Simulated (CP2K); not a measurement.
**SnF4 (SMILES [F][Sn]([F])([F])[F]) at PM3**

Aim: the vertical ionisation energy of SnF4 at PM3, from 2 runs. 

Program for the calculation: CP2K 2026.2.

12 further runs of the same task are left out: 6 that didn't finish, 6 set aside as unsound or not needed. Runs told in other sessions of the task aren't counted.

### Step 1. The structure to begin with

The species is SnF4 (5 atoms), meant as a singlet with charge 0. As SMILES, `[F][Sn]([F])([F])[F]`. The coordinates come from a PBE0-D4/def2-TZVP relaxation.

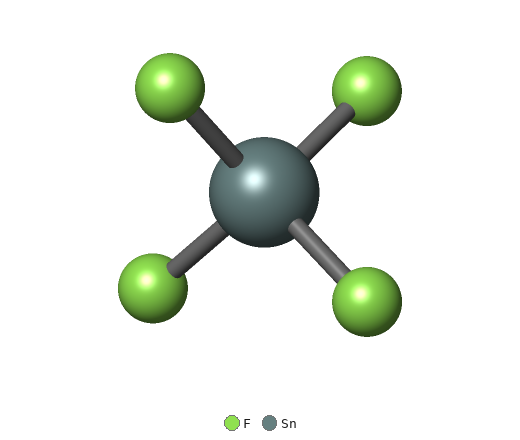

The structure, seen from a chosen angle (fluorine green, tin teal).

### Step 2. The energy at PM3

molecule.xyz reads:

```xyz
5

F      0.130300    -0.871400     1.656700
Sn     0.009900    -0.014700    -0.008300
F     -1.285400     1.340000     0.078100
F     -0.477600    -1.263800    -1.320800
F      1.672500     0.736200    -0.447200
```

job.inp reads:

```
&GLOBAL
  PROJECT job
  RUN_TYPE ENERGY
  PRINT_LEVEL MEDIUM
&END
&FORCE_EVAL
  METHOD Quickstep
  &DFT
    &QS
      METHOD PM3
      EPS_DEFAULT 1.0E-10
      &SE
        &COULOMB
          CUTOFF [angstrom] 50
          RC_RANGE [angstrom] 0
        &END
        &EXCHANGE
          CUTOFF [angstrom] 50
          RC_RANGE [angstrom] 0
        &END
      &END
    &END
    # no periodic images
    &POISSON
      PERIODIC NONE
      POISSON_SOLVER ANALYTIC
    &END
    # SCF settings
    &SCF
      SCF_GUESS ATOMIC
      EPS_SCF 1.0E-07
      MAX_SCF 30
      &OT
        MINIMIZER DIIS
        PRECONDITIONER FULL_ALL
      &END
      &OUTER_SCF
        EPS_SCF 1.0E-07
        MAX_SCF 5
      &END
    &END
    &PRINT
      &MOMENTS
        PERIODIC F
        REFERENCE COM
        MAX_MOMENT 1
      &END
      &MO_CUBES
        NLUMO 3
        NHOMO -1
        WRITE_CUBE F
      &END
      &HIRSHFELD OFF
      &END
    &END
  &END
  # atoms, cell and kinds
  &SUBSYS
    # box in angstrom
    &CELL
      ABC 11 10.6 11
      PERIODIC NONE
    &END
    &TOPOLOGY
      COORD_FILE_NAME molecule.xyz
      COORD_FILE_FORMAT XYZ
      &CENTER_COORDINATES
      &END
    &END
  &END
&END
```

Launch:

```bash
$ OMP_NUM_THREADS=1 cp2k.psmp job.inp > job.out
```

Standard output:

```text
CP2K| version string:                                       CP2K version 2026.2
[...]
 GLOBAL| Method name                                                        CP2K
[...]
 GLOBAL| Run type                                                         ENERGY
[...]
                             - Atoms:                                          5
[...]
                             - Spherical basis functions:                     20
[...]
 Number of electrons:                                                         32
[...]
     1 OT DIIS     0.15E+00    0.0     0.25988537       -65.2753784908 -6.53E+01
[...]
     8 OT DIIS     0.15E+00    0.0     0.00000007       -67.7933205406 -9.86E-12
  *** SCF run converged in     8 steps ***
  Core-core repulsion energy [eV]:                           1971.44222495170084
  Core Hamiltonian energy [eV]:                             -3264.77051803454242
  Two-electron integral energy [eV]:                        -1102.84355011565435
  Electronic energy [eV]:                                   -3816.19229309236971
  Total energy [eV]:                                        -1844.75006814066842
  Atomic reference energy [eV]:                              1835.36393453474898
  Heat of formation [kcal/mol]:                              -216.44940012514959
[...]
 SE_DIPOLE| Moment [Debye]          0.00054805      -0.00049130       0.00001412
 SE_DIPOLE| Derivative [a.u.]       0.00000000       0.00000000       0.00000000
 *** WARNING in qs_scf_post_se.F:140 :: Printing of MO cube files not ***
 *** implemented for Semi-Empirical method.                           ***
 ENERGY| Total FORCE_EVAL ( QS ) energy [hartree]            -67.793320540594095
[...]
```

Run time: 0.54 s. Hardware: 1 thread of Arm Neoverse V1, shared host.

### Step 3. The doublet cation, same level

molecule.xyz is that of step 2.

mol.inp reads:

```
&GLOBAL
  PROJECT mol
  RUN_TYPE ENERGY
  PRINT_LEVEL MEDIUM
&END GLOBAL

&FORCE_EVAL
  METHOD QS
  &DFT
    CHARGE 1
    MULTIPLICITY 2
    LSD T
    ! Quickstep
    &QS
      METHOD PM3
      EPS_DEFAULT 1.0E-10
      &SE
        &COULOMB
          CUTOFF [angstrom] 50
          RC_RANGE [angstrom] 0
        &END COULOMB
        &EXCHANGE
          CUTOFF [angstrom] 50
          RC_RANGE [angstrom] 0
        &END EXCHANGE
      &END SE
    &END QS
    ! no periodic images
    &POISSON
      PERIODIC NONE
      POISSON_SOLVER ANALYTIC
    &END POISSON
    ! self-consistent field
    &SCF
      SCF_GUESS ATOMIC
      EPS_SCF 1.0E-07
      MAX_SCF 30
      &OT ON
        MINIMIZER DIIS
        PRECONDITIONER FULL_ALL
      &END OT
      &OUTER_SCF
        EPS_SCF 1.0E-07
        MAX_SCF 5
      &END OUTER_SCF
    &END SCF
    ! extra output
    &PRINT
      &MOMENTS
        PERIODIC F
        REFERENCE COM
        MAX_MOMENT 1
      &END MOMENTS
      &MO_CUBES
        NLUMO 3
        NHOMO -1
        WRITE_CUBE F
      &END MO_CUBES
      &HIRSHFELD OFF
      &END HIRSHFELD
    &END PRINT
  &END DFT
  ! structure
  &SUBSYS
    &CELL
      ABC [angstrom] 11 10.6 11
      PERIODIC NONE
    &END CELL
    &TOPOLOGY
      COORD_FILE_NAME molecule.xyz
      COORD_FILE_FORMAT XYZ
      &CENTER_COORDINATES
      &END CENTER_COORDINATES
    &END TOPOLOGY
  &END SUBSYS
&END FORCE_EVAL
```

Launch:

```bash
$ OMP_NUM_THREADS=1 cp2k.psmp -i mol.inp > mol.out 2>&1
```

Standard output:

```text
CP2K| version string:                                       CP2K version 2026.2
[...]
 GLOBAL| Method name                                                        CP2K
[...]
 GLOBAL| Run type                                                         ENERGY
[...]
                             - Atoms:                                          5
[...]
                             - Spherical basis functions:                     20
[...]
 Number of electrons:                                                         16
[...]
     1 OT DIIS     0.15E+00    0.0     0.12937167       -64.7668261329 -6.48E+01
[...]
    28 OT DIIS     0.15E+00    0.0     0.00000004       -67.2491265636 -2.07E-11
  *** SCF run converged in    28 steps ***
  Core-core repulsion energy [eV]:                           1971.44222495170084
  Core Hamiltonian energy [eV]:                             -3167.75595986229200
  Two-electron integral energy [eV]:                        -1267.25612405909101
  Electronic energy [eV]:                                   -3801.38402189183807
  Total energy [eV]:                                        -1829.94179694013701
  Atomic reference energy [eV]:                              1835.36393453474898
  Heat of formation [kcal/mol]:                               125.03747325837790
[...]
 SE_DIPOLE| Moment [Debye]         -4.97395731      -2.21614524       1.35526239
 SE_DIPOLE| Derivative [a.u.]       0.00000000       0.00000000       0.00000000
 *** WARNING in qs_scf_post_se.F:140 :: Printing of MO cube files not ***
 *** implemented for Semi-Empirical method.                           ***
 ENERGY| Total FORCE_EVAL ( QS ) energy [hartree]            -67.249126563595624
[...]
```

It took 1.1 s on 1 thread of Arm Neoverse V1, shared host.

### Step 4. Results

At PM3:

| quantity | value |
| --- | --- |
| singlet SnF4: total energy | -67.79332 Eh |
| singlet SnF4: dipole moment | 0.00 D |
| singlet SnF4: heat of formation | -216.4 kcal/mol |
| doublet cation: total energy | -67.24913 Eh |
| doublet cation: heat of formation | 125.0 kcal/mol |
| vertical ionisation energy (to the doublet cation) | 14.808 eV |

Removing an electron at fixed nuclei costs 14.81 eV (1429 kJ/mol).
